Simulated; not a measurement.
## CH8N2OSi: molecular dynamics (part 1 of 3)

System: CH8N2OSi.
Method: RKS PBE0/6-31G.

One setting was made poor on purpose. It belongs to a series of runs on one base structure; here: dynamics from the start. Figures and captions count atoms from 1; the log counts them from 0 in places.

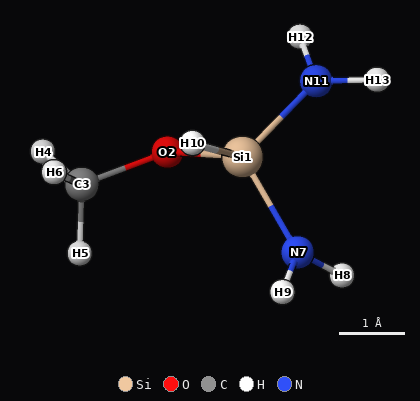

Fig. 1: The starting structure (ball-and-stick view, seen at a tilt; atoms are numbered from 1 in the order of the input). Bond lengths as drawn: C–H 1.09 to 1.10 Å, C–O 1.43 Å, H–N 1.01 Å, H–Si 1.51 Å, N–Si 1.74 to 1.75 Å and O–Si 1.73 Å.

## Input
```yaml
crystal:
  periodic: [false, false, false]
  atoms:
    - { symbol: Si, position_ang: [-0.232957, -0.325787, -0.078512] }
    - { symbol: O, position_ang: [-0.789745, -0.956248, 1.430449] }
    - { symbol: C, position_ang: [-0.993839, -0.166409, 2.608052] }
    - { symbol: H, position_ang: [-1.69137, -0.704812, 3.253045] }
    - { symbol: H, position_ang: [-0.052908, -0.01879, 3.152311] }
    - { symbol: H, position_ang: [-1.420698, 0.820454, 2.375735] }
    - { symbol: "N", position_ang: [1.467709, -0.007424, -0.310554] }
    - { symbol: H, position_ang: [2.149937, -0.744937, -0.3904] }
    - { symbol: H, position_ang: [1.856688, 0.920415, -0.263224] }
    - { symbol: H, position_ang: [-0.867699, 1.039608, -0.193483] }
    - { symbol: "N", position_ang: [-0.691069, -1.608313, -1.157736] }
    - { symbol: H, position_ang: [-1.385183, -2.287539, -0.894934] }
    - { symbol: H, position_ang: [-0.274465, -1.733717, -2.063948] }
basis:
  gaussian: { orbitals: "6-31G" }
hamiltonian:
  xc: pbe0
md:
  timestep: 2.0
  n_steps: 40
  ensemble: nve_milne
  temperature: 300.0
  initial_velocities: maxwell_boltzmann
  seed: 231309
```

Run on 1 thread of Arm Neoverse V2, 24 GiB of memory available, shared host.

Run as:
```bash
dft run input.yaml --threads 1 --pin off --max-ram 2048MiB --backend cpu --events-out ev --progress --plain --runs-dir out
```

## The program's output
```
Engine: dft, aarch64-unknown-linux-gnu
Functional definition: PBE0
  parameter a = 0.25
  parameter kappa = 0.804
  parameter beta = 0.06672455060314922
  exchange = (1 - a)*pbe_x(kappa = kappa, mu = beta*pi^2/3) + a*exact_x
  correlation = pbe_c(beta = beta)
935 factors; integrals over basis functions are off by at most 1.6e-4 eV
mean field evaluation 1: about -14048.8507 eV, gradient 7.6e1 eV
mean field evaluation 2: about -14038.8947 eV, gradient 1.0e2 eV
mean field evaluation 4: about -14060.2330 eV, gradient 4.7e0 eV
mean field evaluation 8: about -14060.3282 eV, gradient 5.0e-2 eV
mean field -14060.32823841 eV, -516.7075323289 hartree, gradient 4.7e-5 eV, S^2 0.000000; 0 other end points of the search recorded, 0 dependent functions left out
the calculation of the forces begins
reference -14060.32826285 eV, -516.7075332271 hartree; 25, 25 occupied and 40, 40 virtual orbitals, 935 factors
md step     0: t =     0.00 fs  T =   300.0 K  F+E_penalty+E_count = -14060.32823841 eV  E_kin = 0.426558 eV  conserved = -14059.90168042 eV  (24 SCF iters)
these checks for a lower state are left out or cut short: starts, cluster_reference, orbital_swaps, neighbouring_geometries, increment
935 factors; integrals over basis functions are off by at most 1.7e-4 eV
mean field evaluation 16: about -14060.0284 eV, gradient 6.6e-2 eV
mean field -14060.08236957 eV, -516.6984968154 hartree, gradient 1.0e-5 eV, S^2 0.000000; 0 other end points of the search recorded, 0 dependent functions left out
[... from here on the field's lines of each further geometry are left out, up to the last ...]
md step     1: t =     2.00 fs  T =   181.8 K  F+E_penalty+E_count = -14060.08236957 eV  E_kin = 0.258473 eV  conserved = -14059.82389648 eV  (30 SCF iters)
md step     2: t =     4.00 fs  T =   230.5 K  F+E_penalty+E_count = -14060.14122496 eV  E_kin = 0.327788 eV  conserved = -14059.81343686 eV  (30 SCF iters)
md step     3: t =     6.00 fs  T =   135.0 K  F+E_penalty+E_count = -14060.07840265 eV  E_kin = 0.191907 eV  conserved = -14059.88649571 eV  (29 SCF iters)
md step     4: t =     8.00 fs  T =   112.2 K  F+E_penalty+E_count = -14060.02173645 eV  E_kin = 0.159561 eV  conserved = -14059.86217557 eV  (31 SCF iters)
md step     5: t =    10.00 fs  T =   189.7 K  F+E_penalty+E_count = -14060.07114473 eV  E_kin = 0.269664 eV  conserved = -14059.80148043 eV  (29 SCF iters)
md step     6: t =    12.00 fs  T =   153.7 K  F+E_penalty+E_count = -14060.05547977 eV  E_kin = 0.218559 eV  conserved = -14059.83692106 eV  (30 SCF iters)
md step     7: t =    14.00 fs  T =   211.7 K  F+E_penalty+E_count = -14060.11020126 eV  E_kin = 0.300950 eV  conserved = -14059.80925131 eV  (30 SCF iters)
md step     8: t =    16.00 fs  T =   186.3 K  F+E_penalty+E_count = -14060.00625850 eV  E_kin = 0.264858 eV  conserved = -14059.74140062 eV  (30 SCF iters)
md step     9: t =    18.00 fs  T =   289.2 K  F+E_penalty+E_count = -14060.06549445 eV  E_kin = 0.411216 eV  conserved = -14059.65427820 eV  (30 SCF iters)
md step    10: t =    20.00 fs  T =   157.7 K  F+E_penalty+E_count = -14060.12281074 eV  E_kin = 0.224263 eV  conserved = -14059.89854743 eV  (29 SCF iters)
md step    11: t =    22.00 fs  T =   158.6 K  F+E_penalty+E_count = -14059.81463666 eV  E_kin = 0.225492 eV  conserved = -14059.58914455 eV  (29 SCF iters)
md step    12: t =    24.00 fs  T =   496.6 K  F+E_penalty+E_count = -14059.99223974 eV  E_kin = 0.706116 eV  conserved = -14059.28612369 eV  (28 SCF iters)
md step    13: t =    26.00 fs  T =   237.3 K  F+E_penalty+E_count = -14060.07202346 eV  E_kin = 0.337366 eV  conserved = -14059.73465776 eV  (29 SCF iters)
md step    14: t =    28.00 fs  T =   234.1 K  F+E_penalty+E_count = -14060.12137951 eV  E_kin = 0.332851 eV  conserved = -14059.78852890 eV  (29 SCF iters)
md step    15: t =    30.00 fs  T =   259.8 K  F+E_penalty+E_count = -14060.09538966 eV  E_kin = 0.369388 eV  conserved = -14059.72600171 eV  (30 SCF iters)
md step    16: t =    32.00 fs  T =   285.5 K  F+E_penalty+E_count = -14060.04514326 eV  E_kin = 0.405930 eV  conserved = -14059.63921374 eV  (26 SCF iters)
md step    17: t =    34.00 fs  T =   288.1 K  F+E_penalty+E_count = -14060.12906073 eV  E_kin = 0.409652 eV  conserved = -14059.71940914 eV  (29 SCF iters)
md step    18: t =    36.00 fs  T =   124.3 K  F+E_penalty+E_count = -14059.96839025 eV  E_kin = 0.176685 eV  conserved = -14059.79170564 eV  (29 SCF iters)
md step    19: t =    38.00 fs  T =   225.5 K  F+E_penalty+E_count = -14060.01519835 eV  E_kin = 0.320656 eV  conserved = -14059.69454201 eV  (30 SCF iters)
md step    20: t =    40.00 fs  T =   262.4 K  F+E_penalty+E_count = -14060.04442150 eV  E_kin = 0.373128 eV  conserved = -14059.67129336 eV  (30 SCF iters)
md step    21: t =    42.00 fs  T =   213.1 K  F+E_penalty+E_count = -14060.05975165 eV  E_kin = 0.302998 eV  conserved = -14059.75675412 eV  (31 SCF iters)
md step    22: t =    44.00 fs  T =   238.7 K  F+E_penalty+E_count = -14060.11242674 eV  E_kin = 0.339431 eV  conserved = -14059.77299612 eV  (29 SCF iters)
md step    23: t =    46.00 fs  T =   177.3 K  F+E_penalty+E_count = -14060.12289326 eV  E_kin = 0.252029 eV  conserved = -14059.87086396 eV  (29 SCF iters)
md step    24: t =    48.00 fs  T =   114.4 K  F+E_penalty+E_count = -14060.03166230 eV  E_kin = 0.162617 eV  conserved = -14059.86904530 eV  (29 SCF iters)
md step    25: t =    50.00 fs  T =   164.2 K  F+E_penalty+E_count = -14059.91775429 eV  E_kin = 0.233450 eV  conserved = -14059.68430414 eV  (29 SCF iters)
md step    26: t =    52.00 fs  T =   230.2 K  F+E_penalty+E_count = -14060.03615038 eV  E_kin = 0.327346 eV  conserved = -14059.70880388 eV  (30 SCF iters)
md step    27: t =    54.00 fs  T =   233.1 K  F+E_penalty+E_count = -14060.13833517 eV  E_kin = 0.331484 eV  conserved = -14059.80685087 eV  (29 SCF iters)
md step    28: t =    56.00 fs  T =   230.9 K  F+E_penalty+E_count = -14060.10204928 eV  E_kin = 0.328295 eV  conserved = -14059.77375427 eV  (30 SCF iters)
md step    29: t =    58.00 fs  T =   288.9 K  F+E_penalty+E_count = -14060.13048800 eV  E_kin = 0.410804 eV  conserved = -14059.71968371 eV  (29 SCF iters)
md step    30: t =    60.00 fs  T =   166.0 K  F+E_penalty+E_count = -14060.03627228 eV  E_kin = 0.236070 eV  conserved = -14059.80020203 eV  (30 SCF iters)
md step    31: t =    62.00 fs  T =   290.5 K  F+E_penalty+E_count = -14060.08888754 eV  E_kin = 0.413053 eV  conserved = -14059.67583458 eV  (30 SCF iters)
md step    32: t =    64.00 fs  T =   216.2 K  F+E_penalty+E_count = -14060.14857268 eV  E_kin = 0.307462 eV  conserved = -14059.84111084 eV  (30 SCF iters)
md step    33: t =    66.00 fs  T =   138.9 K  F+E_penalty+E_count = -14059.98180192 eV  E_kin = 0.197503 eV  conserved = -14059.78429917 eV  (29 SCF iters)
md step    34: t =    68.00 fs  T =   328.2 K  F+E_penalty+E_count = -14060.02537167 eV  E_kin = 0.466696 eV  conserved = -14059.55867535 eV  (25 SCF iters)
md step    35: t =    70.00 fs  T =   215.6 K  F+E_penalty+E_count = -14060.06989540 eV  E_kin = 0.306491 eV  conserved = -14059.76340484 eV  (30 SCF iters)
md step    36: t =    72.00 fs  T =   158.8 K  F+E_penalty+E_count = -14060.05997026 eV  E_kin = 0.225726 eV  conserved = -14059.83424464 eV  (30 SCF iters)
md step    37: t =    74.00 fs  T =   168.6 K  F+E_penalty+E_count = -14059.89740585 eV  E_kin = 0.239673 eV  conserved = -14059.65773245 eV  (30 SCF iters)
md step    38: t =    76.00 fs  T =   369.9 K  F+E_penalty+E_count = -14059.95753836 eV  E_kin = 0.525928 eV  conserved = -14059.43161018 eV  (29 SCF iters)
md step    39: t =    78.00 fs  T =   294.3 K  F+E_penalty+E_count = -14060.04633489 eV  E_kin = 0.418503 eV  conserved = -14059.62783159 eV  (28 SCF iters)
the calculation of the forces begins
reference -14059.72363028 eV, -516.6853133898 hartree; 25, 25 occupied and 40, 40 virtual orbitals, 935 factors
935 factors; integrals over basis functions are off by at most 1.7e-4 eV
mean field -14059.72360580 eV, -516.6853124902 hartree, gradient 2.3e-5 eV, S^2 0.000000; 1 other end points of the search recorded, 0 dependent functions left out
the calculation of the forces begins
reference -14059.72363028 eV, -516.6853133898 hartree; 25, 25 occupied and 40, 40 virtual orbitals, 935 factors
md step    40: t =    80.00 fs  T =   278.8 K  F+E_penalty+E_count = -14059.72360580 eV  E_kin = 0.396360 eV  conserved = -14059.32724538 eV  (25 SCF iters)
```

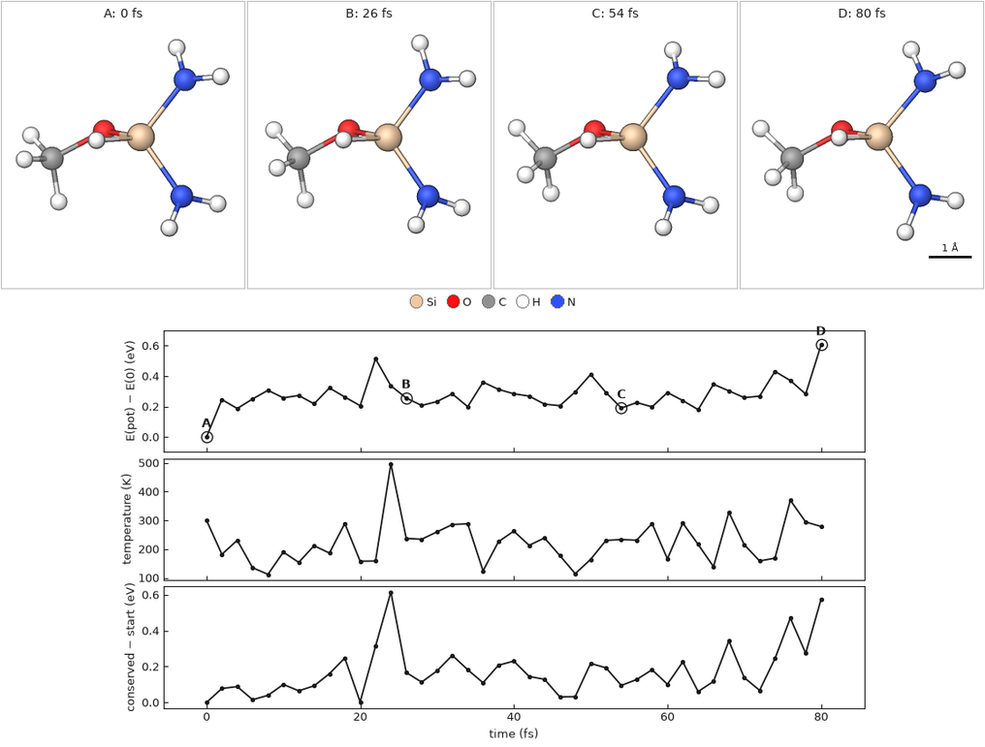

Fig. 2: Frames of the molecular dynamics (ball-and-stick, seen at a tilt) above the curves, on which the letters mark them. The trajectory kept here has 41 frames over 80 fs. The temperature starts at 300 K, ranges from 112 to 497 K and averages 228 K over the second half. The potential energy ends 0.605 eV above its first value. The conserved quantity stays within 0.62 eV. After an unweighted best fit of the last frame on the first, the root-mean-square displacement is 0.25 Å, and H5 has moved furthest (0.46 Å).

```
Total energy: -14059.72363028 eV, -516.6853133898 hartree
Atom 0 at    -0.254158    -0.304952    -0.090986 Å, force     0.698086    -0.661129    -0.241800 eV/Å
Atom 1 at    -0.788907    -0.922230     1.422760 Å, force     0.139299    -0.791190    -0.411080 eV/Å
Atom 2 at    -0.967392    -0.216092     2.615266 Å, force     0.267981     1.665972     1.012430 eV/Å
Atom 3 at    -1.969222    -0.364475     3.001757 Å, force    -0.279116    -0.552326     0.277135 eV/Å
Atom 4 at    -0.212910    -0.403271     3.438034 Å, force    -0.596550    -0.242116    -1.052993 eV/Å
Atom 5 at    -0.946035     0.874276     2.417791 Å, force     0.231468     0.002459     0.183694 eV/Å
Atom 6 at     1.440229    -0.012017    -0.310174 Å, force     0.160371     4.763492     0.725577 eV/Å
Atom 7 at     2.077254    -0.731528    -0.429491 Å, force     1.491208    -1.552074    -0.248108 eV/Å
Atom 8 at     1.889194     0.982884    -0.163945 Å, force    -1.310391    -3.040408    -0.473981 eV/Å
Atom 9 at    -0.883786     1.001613    -0.325343 Å, force    -0.382112     0.664427     0.108598 eV/Å
Atom 10 at    -0.631182    -1.652678    -1.128948 Å, force    -0.622333    -0.393139    -2.376693 eV/Å
Atom 11 at    -1.393711    -2.254986    -0.780744 Å, force     0.803191     0.222618    -0.721249 eV/Å
Atom 12 at    -0.434533    -1.661959    -2.204644 Å, force    -0.601103    -0.086587     3.218470 eV/Å
Dipole moment:     0.096099     0.304777    -0.117834 e Å
```

## Trajectory as extended XYZ (Å, eV, eV/Å), 34 of the 41 frames kept, from step=0 to step=40
```
13
Properties=species:S:1:pos:R:3:forces:R:3 step=0 time_fs=0.0 energy=-14060.32824 temperature=300.0
Si   -0.2330   -0.3258   -0.0785    0.0108   0.0058  -0.0082
O    -0.7897   -0.9562    1.4304    0.0012   0.0010   0.0036
C    -0.9938   -0.1664    2.6081    0.0032   0.0043  -0.0024
H    -1.6914   -0.7048    3.2530   -0.0004  -0.0024   0.0048
H    -0.0529   -0.0188    3.1523   -0.0023  -0.0053  -0.0033
H    -1.4207    0.8205    2.3757   -0.0061   0.0004   0.0040
N     1.4677   -0.0074   -0.3106    0.0054  -0.0024   0.0017
H     2.1499   -0.7449   -0.3904   -0.0015  -0.0003   0.0008
H     1.8567    0.9204   -0.2632   -0.0026  -0.0022  -0.0004
H    -0.8677    1.0396   -0.1935   -0.0047   0.0020  -0.0035
N    -0.6911   -1.6083   -1.1577   -0.0014  -0.0037  -0.0017
H    -1.3852   -2.2875   -0.8949   -0.0009  -0.0001   0.0031
H    -0.2745   -1.7337   -2.0639   -0.0007   0.0029   0.0015
13
Properties=species:S:1:pos:R:3:forces:R:3 step=1 time_fs=2.0 energy=-14060.08237 temperature=181.8
Si   -0.2351   -0.3235   -0.0738    0.5725  -0.7939  -0.2931
O    -0.7873   -0.9566    1.4260   -0.2792   0.2014   0.1281
C    -1.0065   -0.1593    2.6088    2.4187   0.1417   0.0091
H    -1.6656   -0.7347    3.2203   -0.6812  -0.1615   0.6037
H     0.0157   -0.0850    3.1572   -1.6722   0.2204  -0.6390
H    -1.4024    0.8579    2.3948    0.1410  -0.4810   0.1258
N     1.4708   -0.0066   -0.3142    0.0539   2.3471   0.1698
H     2.1442   -0.7316   -0.3694    0.6181  -0.6073  -0.0715
H     1.8799    0.9659   -0.2738   -0.8007  -1.8324  -0.0677
H    -0.8485    0.9995   -0.1792   -0.3876   0.8018  -0.0942
N    -0.6870   -1.6160   -1.1553   -0.4164  -0.9357  -1.2005
H    -1.4529   -2.2731   -0.9203    0.9717   0.7966  -0.2040
H    -0.2845   -1.7548   -2.1087   -0.5387   0.3027   1.5334
13
Properties=species:S:1:pos:R:3:forces:R:3 step=2 time_fs=4.0 energy=-14060.14122 temperature=230.5
Si   -0.2362   -0.3226   -0.0695    0.8124  -1.0969  -0.6724
O    -0.7856   -0.9564    1.4219   -0.4578   0.3242   0.1767
C    -1.0100   -0.1517    2.6096    2.0595  -1.0371   0.2945
H    -1.6703   -0.7718    3.2146   -0.3241   0.4740   0.2015
H     0.0096   -0.1414    3.1335   -1.4053   0.5180  -0.3088
H    -1.3777    0.8739    2.4195    0.0070  -0.4161   0.0579
N     1.4740    0.0017   -0.3173    0.1022  -0.4379   0.0990
H     2.1660   -0.7454   -0.3515   -0.3511   0.3538  -0.0271
H     1.8674    0.9295   -0.2875   -0.0578  -0.0268  -0.0003
H    -0.8466    0.9952   -0.1692   -0.4504   0.9340  -0.1308
N    -0.6843   -1.6267   -1.1567   -0.3776   0.1006   0.0355
H    -1.4771   -2.2230   -0.9549    0.2305   0.1255   0.1666
H    -0.3185   -1.7623   -2.0850    0.2126   0.1847   0.1079
13
Properties=species:S:1:pos:R:3:forces:R:3 step=4 time_fs=8.0 energy=-14060.02174 temperature=112.2
Si   -0.2356   -0.3242   -0.0641    0.4635   0.0314  -1.2371
O    -0.7858   -0.9535    1.4152   -0.5995   0.3972   0.3720
C    -1.0041   -0.1493    2.6124   -1.3301  -2.2305  -0.5206
H    -1.7057   -0.7771    3.2133    0.1635   0.9443  -0.3211
H    -0.0847   -0.1926    3.0931    1.8661   0.4953   1.4356
H    -1.3358    0.8734    2.4683   -0.2841   0.1853  -0.2798
N     1.4785    0.0108   -0.3225   -0.2850  -1.8304   0.1961
H     2.1769   -0.7421   -0.3210   -0.5945   0.5875  -0.0763
H     1.8615    0.9181   -0.3141    0.3710   1.0763   0.0085
H    -0.8812    1.0653   -0.1626    0.1455  -0.3226  -0.0648
N    -0.6812   -1.6447   -1.1561   -0.0147   1.1355   1.0081
H    -1.5314   -2.1315   -0.9959   -0.5723  -0.5161   0.3584
H    -0.3407   -1.7623   -2.0740    0.6705   0.0468  -0.8790
```

The PBE0/6-31G dynamics run behind this (13 atoms in its input) took 2.5 min of wall time on one thread of Arm Neoverse V2. The machine was shared, so the time is rough. The program was a development build.
